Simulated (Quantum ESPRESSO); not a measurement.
# PbO₂: electron bands

A single layer of PbO₂ with a hexagonal cell, 2.1 Å from its lowest to its highest nuclei, a = 3.418 Å in the plane. The plot shows bands taken from a PBE calculation by Quantum ESPRESSO (a plane-wave cutoff of 980 eV). Dots are the computed points. Zero is the top of the valence band.

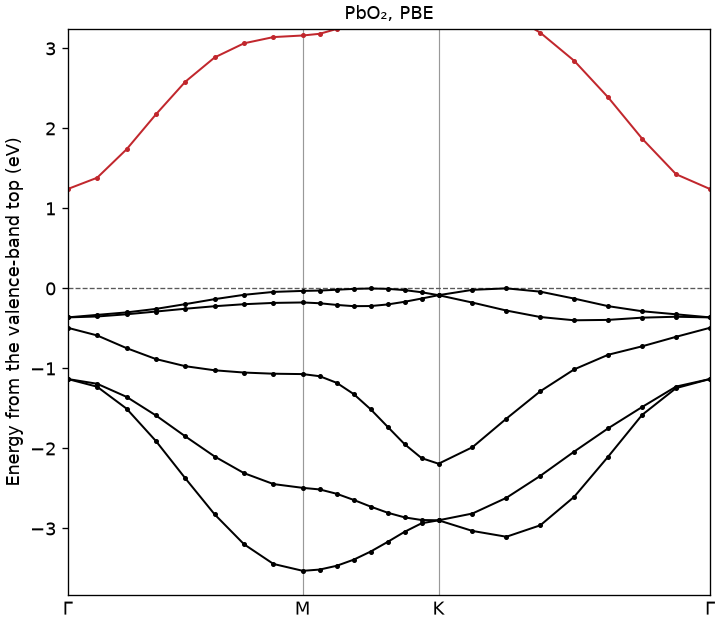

## Exercises

1. Where on the path does the valence band peak?
2. Where does the lowest empty state lie?
3. Is the gap on this path direct, and how large is it?

## Answers

1. Between K and Γ (about 25 % of the way from K). Another maximum, between M and K (about 50 % of the way from M), lies only 2 meV lower.
2. At Γ.
3. Indirect, 1.24 eV; the smallest vertical gap is 1.60 eV.

Gaps from PBE tend to fall short of measured ones, often by a third or more. Spin–orbit coupling is left out.

Wall times in the study that this comes from, which may hold more runs than are used here (Quantum ESPRESSO's pw.x, PBE, PbO2, 3 atoms, cutoff 72 Ry), all on 4 MPI ranks of Arm Neoverse V2, shared host:

| run | k-mesh | wall time |
| --- | --- | --- |
| SCF | 12×12×1 | 13 s |
| bands at fixed density | – | 6.9 s |

Each time is that of one step. Some steps read the files of earlier runs, which need not all be listed here.

[This study's Quantum ESPRESSO runs used version 7.5.]
